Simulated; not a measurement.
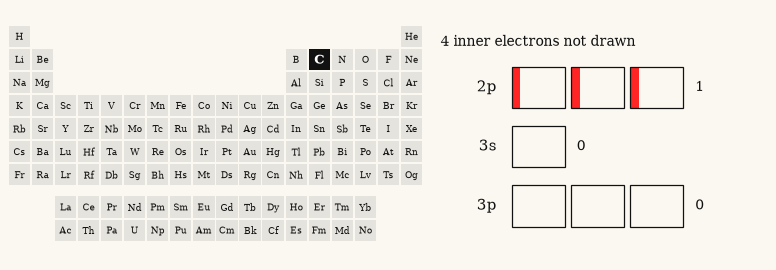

Fig. 1: Left, the place of carbon in the periodic table; right, the outer shells as the input fills them: a box for each of the 2l + 1 orbitals, shaded by the share of the shell that is filled, with the electron count at the right.

**C⁺: atomic calculation**

The C⁺ ion in the configuration [He] 2s2 2p1 (2p1/2: 1). The nucleus has an rms radius of 2.6826 fm. Computed at this level: Dirac Kohn-Sham, relativistic LDA (MacDonald-Vosko exchange, VWN5 correlation), spin-unpolarised, spherical densities, finite nucleus (the in-house radial solver).

### The input
```
Z 6
configuration [He] 2s2 2p1 3s0 3p0
relativity Dirac
functional lda_x_rel,vwn5
spin unpolarised
j_filling energy
nucleus finite rms 2.6826 fm
c 137.035999084
```

Energies in input and log are in hartree, lengths in bohr (the nuclear radius in fm).

### Output
```
1s1/2   1   2.0000         -10.49782706
2s1/2   1   2.0000          -0.94071674
2p1/2   1   1.0000          -0.62952111
2p3/2   1   0.0000          -0.62908512
3s1/2   1   0.0000          -0.18024757
3p1/2   1   0.0000          -0.12438280
3p3/2   1   0.0000          -0.12433097
Etot -37.03064788167894
Ekin 36.83883134121529
Encl -84.38506686794302
Eh 14.91571435450847
Exc -4.400126709459679
err 1.3157609640385418e-10
it 13
```

### Slater integrals of the outer shells (hartree)

```tsv
integral	value
F0(2p1/2,2p1/2)	0.6128
F2(2p1/2,2p1/2)	0.2807
F0(2p1/2,2s1/2)	0.6127
G1(2p1/2,2s1/2)	0.3767
F0(2p1/2,1s1/2)	0.8699
G1(2p1/2,1s1/2)	0.0922
F0(2p1/2,2p3/2)	0.6126
F2(2p1/2,2p3/2)	0.2806
G0(2p1/2,2p3/2)	0.6125
G2(2p1/2,2p3/2)	0.2806
F0(2s1/2,2s1/2)	0.6167
F0(2s1/2,1s1/2)	0.8715
G0(2s1/2,1s1/2)	0.0655
F0(2s1/2,2p3/2)	0.6125
G1(2s1/2,2p3/2)	0.3767
F0(1s1/2,1s1/2)	3.4624
F0(1s1/2,2p3/2)	0.8693
G1(1s1/2,2p3/2)	0.0921
F0(2p3/2,2p3/2)	0.6124
F2(2p3/2,2p3/2)	0.2806
```

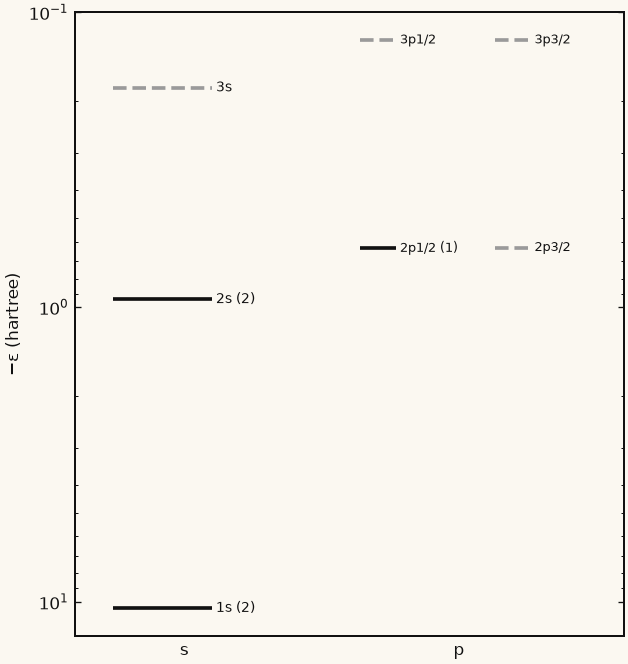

Fig. 2: The occupied levels and a few empty ones, on a logarithmic scale of binding energy, are drawn by angular momentum (occupations in brackets, the lower j at the left of each column, empty levels dashed). The highest occupied level is 2p1/2 at −0.630 hartree. From the top down the occupied levels run 2p1/2 (−0.630 hartree), 2s (−0.941 hartree), 1s (−10.50 hartree). The lowest empty level drawn is 2p3/2 at −0.629 hartree. Spin-orbit splittings: 3p 5.18×10⁻⁵ hartree, 2p 0.000436 hartree.

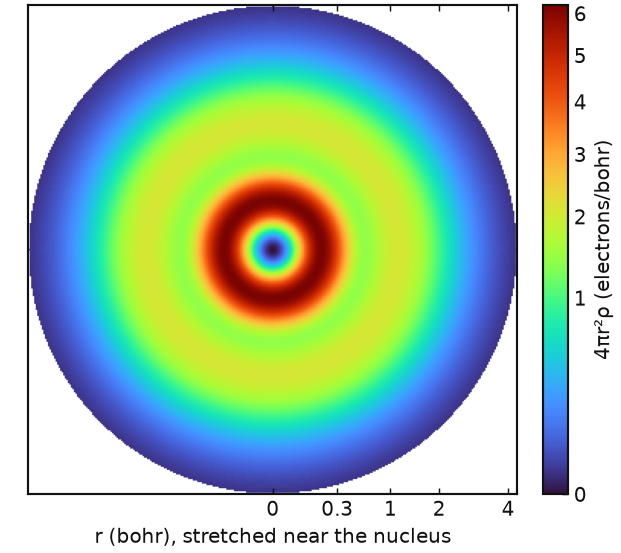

Fig. 3: The radial density 4πr²ρ as a disc about the nucleus, with the radius drawn as r to the power 0.5. There are 2 maxima, at r = 0.174 and 1.15 bohr, parted by a minimum at 0.634 bohr, inside which lie 2.1 electrons.

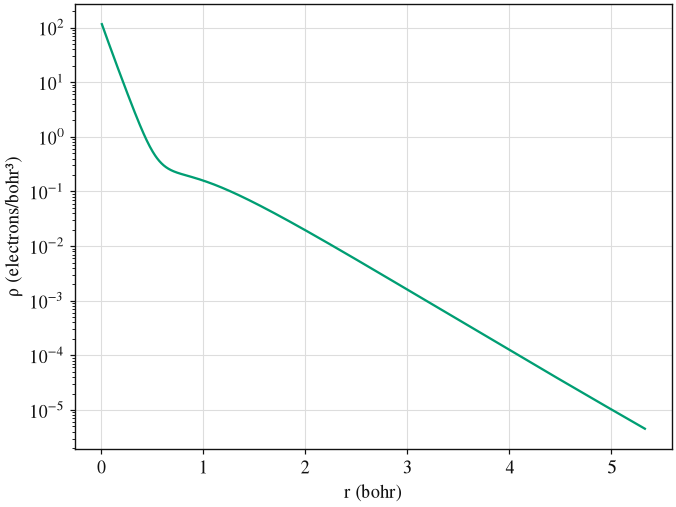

Fig. 4: The electron density ρ(r) on a logarithmic scale. The density falls from 120 electrons/bohr³ at the inner end (r = 0.0084 bohr) to 0.001 at r = 3.18 bohr, a common measure of the size of an atom or ion. The steps in the slope mark the shells; the radial density has its minima at 0.63 bohr.

### Key numbers

- outcome: converged
- total energy: −37.030648 hartree
- kinetic energy: 36.838831 hartree
- electron–nucleus energy: −84.385067 hartree
- Hartree energy: 14.915714 hartree
- exchange–correlation energy: −4.400127 hartree
- radius at density 0.001 e/bohr³: 3.18 bohr
- SCF iterations: 13
- hardware: 1 CPU thread, shared host

### Notes

The nucleus was changed on purpose (rms radius × 1.086), so it needn't be that of the element.

Timing: the run behind this took 0.04 s of wall time on one thread (processor not recorded).
